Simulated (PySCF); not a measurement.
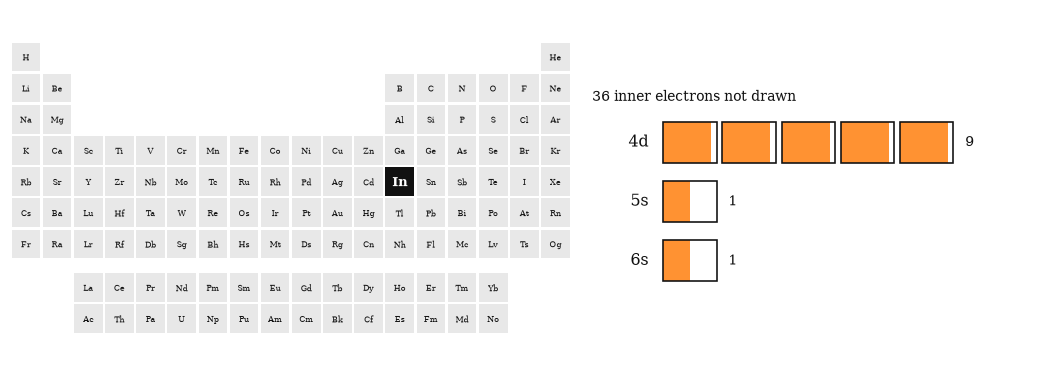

Left, the place of indium in the periodic table; right, the outer shells of the nominal configuration: a box for each of the 2l + 1 orbitals, shaded by the share of the shell that is filled, with the electron count at the right.

**Run report: In²⁺, atomic calculation**

- system: In²⁺, configuration 1s2 2s2 2p6 3s2 3p6 3d10 4s2 4p6 4d9 5s1 6s1, multiplicity 4.
- method: unrestricted CCSD(T), def2-QZVPPD with ECP28, scalar-relativistic core potential (PySCF)

**Input**
```python
from pyscf import gto, scf, dft, mp, cc
mol = gto.M(atom="In 0 0 0", charge=2, spin=3, symmetry="D2h",
            basis="def2-QZVPPD",
            ecp="def2-QZVPPD")
mf = scf.UHF(mol)
mf.irrep_nelec = {'Ag': (5, 2), 'B1g': (1, 1), 'B2g': (1, 1), 'B3g': (1, 1), 'B1u': (1, 1), 'B2u': (1, 1), 'B3u': (1, 1)}
mf.kernel()
mycc = cc.CCSD(mf, frozen=[[0, 1, 2, 3, 4, 5, 6, 7, 8], [0, 1, 2, 3, 4, 5, 6, 7]]).run()
mycc.ccsd_t()
```

The script is an equivalent of what the driver set up; the driver started from orbitals of its own, so the log can be shorter than this script's would be, and it computed the properties (radii, ⟨L²⟩, response) afterwards. It held the occupations shell by shell, which the script's counts by irreducible representation don't always enforce.

**Output (extracts)**
```
CC2 = 0
CCSD nocc = (np.int64(2), np.int64(0)), nmo = (79, 80)
frozen orbitals [[0, 1, 2, 3, 4, 5, 6, 7, 8], [0, 1, 2, 3, 4, 5, 6, 7]]
max_cycle = 100
direct = 0
conv_tol = 1e-08
conv_tol_normt = 1e-06
diis_space = 8
diis_start_cycle = 0
Init t2, MP2 energy = -0.00413664800336705
Init E_corr(UCCSD) = -0.00413664800455678
cycle = 1  E_corr(UCCSD) = -0.00576708553655346  dE = -0.00163043753  norm(t1,t2) = 0.0293444
cycle = 2  E_corr(UCCSD) = -0.00650344101597581  dE = -0.000736355479  norm(t1,t2) = 0.0144443
cycle = 3  E_corr(UCCSD) = -0.00719892427620605  dE = -0.00069548326  norm(t1,t2) = 0.0072256
cycle = 4  E_corr(UCCSD) = -0.00719225673993677  dE = 6.66753627e-06  norm(t1,t2) = 0.000719145
cycle = 5  E_corr(UCCSD) = -0.0071967019849726  dE = -4.44524504e-06  norm(t1,t2) = 0.000615099
cycle = 6  E_corr(UCCSD) = -0.00718991093288549  dE = 6.79105209e-06  norm(t1,t2) = 0.000494858
cycle = 7  E_corr(UCCSD) = -0.00719840227045494  dE = -8.49133757e-06  norm(t1,t2) = 0.000153842
cycle = 8  E_corr(UCCSD) = -0.00719531312187628  dE = 3.08914858e-06  norm(t1,t2) = 3.22839e-05
cycle = 9  E_corr(UCCSD) = -0.00719593942621268  dE = -6.26304336e-07  norm(t1,t2) = 7.52803e-06
cycle = 10  E_corr(UCCSD) = -0.00719583615541896  dE = 1.03270794e-07  norm(t1,t2) = 1.46022e-06
cycle = 11  E_corr(UCCSD) = -0.00719583794705772  dE = -1.79163877e-09  norm(t1,t2) = 7.86288e-08
UCCSD converged
E(UCCSD) = -187.2980197576133  E_corr = -0.007195837947057721
```

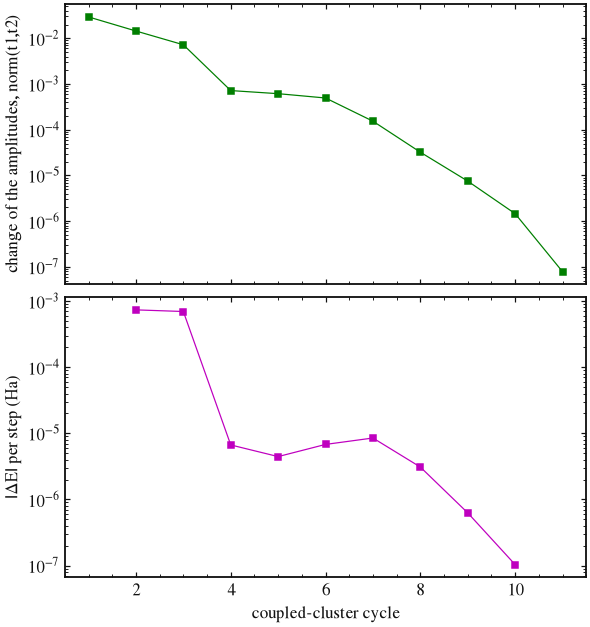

Convergence: change of the amplitudes, norm(t1,t2) and change of the energy from step to step (the smallest changes aren't drawn) against the coupled-cluster cycle. The residual falls at every step. It goes from 0.029 to 7.9×10⁻⁸ in 11 steps.

**Results in brief**

| quantity | value |
| --- | --- |
| outcome | converged |
| total energy (valence electrons, under a core potential) | −187.298020 hartree |
| CCSD correlation | −0.007196 hartree |
| CCSD energy | −187.298020 hartree |
| T1 diagnostic | 0.010 |
| hardware | 1 CPU thread, shared host |
| CPU time | 5.8 s (integrals apart) |

**Notes**

This is not the ground configuration of the species.
